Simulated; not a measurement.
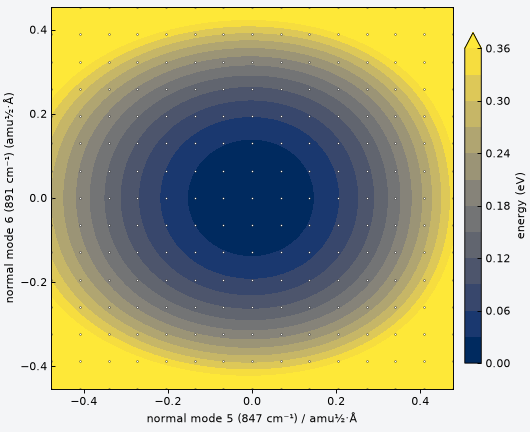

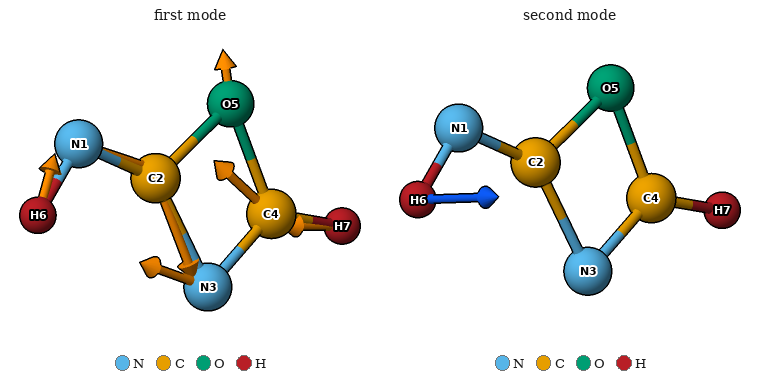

Energy landscape of C₂H₂N₂O, SMILES N=C1N=CO1. First axis: normal mode 5 (847 cm⁻¹). Second axis: normal mode 6 (891 cm⁻¹). Nothing is relaxed (straight displacements along the two mass-weighted modes). The grid has 15 × 15 points; 120 points were computed and 105 follow by symmetry. All energies are given in eV relative to the relaxed molecule at the same level. Method: RKS CAM-B3LYP-D4/def2-SVP.

The picture shows filled contours, dots at the grid points, one colour for all values above the top of the scale. Between grid points the surface is interpolated. The second picture is the structure at the lowest point

Q: What does the map say about the system?

A: The lowest grid point is at normal mode 5 (847 cm⁻¹) = 0.000 amu½·Å, normal mode 6 (891 cm⁻¹) = 0.000 amu½·Å, 0.000 eV from the relaxed molecule at the same level. No other kind of well shows on this grid. The highest grid point, normal mode 5 (847 cm⁻¹) = 0.477 amu½·Å, normal mode 6 (891 cm⁻¹) = −0.454 amu½·Å, lies 0.774 eV above the lowest.

The values on the grid:

```csv
"normal mode 6 (891 cm⁻¹) ↓, normal mode 5 (847 cm⁻¹) →",−0.477,−0.409,−0.341,−0.273,−0.204,−0.136,−0.068,0.000,0.068,0.136,0.204,0.273,0.341,0.409,0.477
0.454,0.680,0.613,0.555,0.507,0.470,0.443,0.427,0.422,0.430,0.451,0.486,0.534,0.598,0.678,0.774
0.389,0.553,0.486,0.428,0.379,0.341,0.314,0.297,0.293,0.300,0.320,0.354,0.403,0.466,0.545,0.641
0.324,0.454,0.386,0.328,0.279,0.240,0.212,0.196,0.191,0.198,0.218,0.251,0.299,0.362,0.441,0.536
0.259,0.380,0.312,0.253,0.204,0.165,0.137,0.120,0.114,0.121,0.141,0.174,0.221,0.284,0.362,0.458
0.194,0.327,0.259,0.200,0.151,0.112,0.084,0.066,0.061,0.067,0.086,0.119,0.167,0.229,0.307,0.402
0.130,0.293,0.225,0.166,0.117,0.078,0.049,0.031,0.026,0.032,0.051,0.084,0.131,0.193,0.271,0.365
0.065,0.274,0.206,0.147,0.098,0.058,0.030,0.012,0.006,0.012,0.031,0.064,0.111,0.173,0.250,0.345
0.000,0.268,0.200,0.141,0.092,0.052,0.024,0.006,0.000,0.006,0.025,0.058,0.105,0.166,0.244,0.338
−0.065,0.274,0.206,0.147,0.098,0.058,0.030,0.012,0.006,0.012,0.031,0.064,0.111,0.173,0.250,0.345
−0.130,0.293,0.225,0.166,0.117,0.078,0.049,0.031,0.026,0.032,0.051,0.084,0.131,0.193,0.271,0.365
−0.194,0.327,0.259,0.200,0.151,0.112,0.084,0.066,0.061,0.067,0.086,0.119,0.167,0.229,0.307,0.402
−0.259,0.380,0.312,0.253,0.204,0.165,0.137,0.120,0.114,0.121,0.141,0.174,0.221,0.284,0.362,0.458
−0.324,0.454,0.386,0.328,0.279,0.240,0.212,0.196,0.191,0.198,0.218,0.251,0.299,0.362,0.441,0.536
−0.389,0.553,0.486,0.428,0.379,0.341,0.314,0.297,0.293,0.300,0.320,0.354,0.403,0.466,0.545,0.641
−0.454,0.680,0.613,0.555,0.507,0.470,0.443,0.427,0.422,0.430,0.451,0.486,0.534,0.598,0.678,0.774
```

Time for the 120 points that were run: 6 min on 1 thread of Intel(R) Xeon(R) Platinum 8488C (Sapphire Rapids), with other jobs on the host.
